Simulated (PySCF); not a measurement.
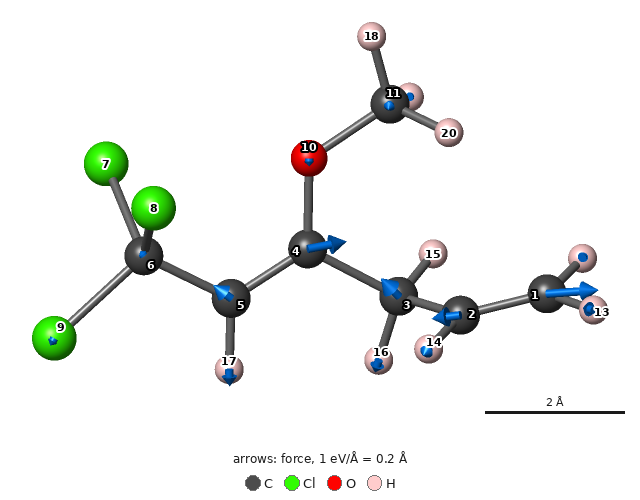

Starting geometry of C$_{7}$H$_{9}$Cl$_{3}$O with the computed forces as blue arrows. The picture is a ball-and-stick view, seen face on.

The start comes from GFN2-xTB. Its atoms were then displaced at random by about 0.01 Å.

The calculation used PBE0-D3(BJ)/def2-SVP geometry optimisation, gas phase in PySCF. 

**Is this structure relaxed? If not, where do the atoms go?**

It isn't relaxed: the largest force vector, on a C atom, is 4.06 eV/Å. The final displacements have little in common with the starting forces (cosine between the two patterns 0.07). Over 15 geometry steps the energy falls by 6.35 kcal/mol. The atom that moves furthest after the best rigid fit is an H atom (0.49 Å). By element the largest moves are H 0.49 Å, Cl 0.43 Å, O 0.34 Å, C 0.14 Å. Among the contacts that change: C–C 1.557 → 1.503 Å, C–C 1.289 → 1.333 Å, C–H 1.129 → 1.093 Å, C–H 1.056 → 1.089 Å. Bond angles that change, for instance: H–C–H 113.2° → 117.0°, C–C–C 121.0° → 124.3°, C–C–H 124.1° → 121.5°. Among other motions, groups turn about C–O by about 30°. Cost: 6.8 min on 1 thread of Arm Neoverse V2 (shared host).
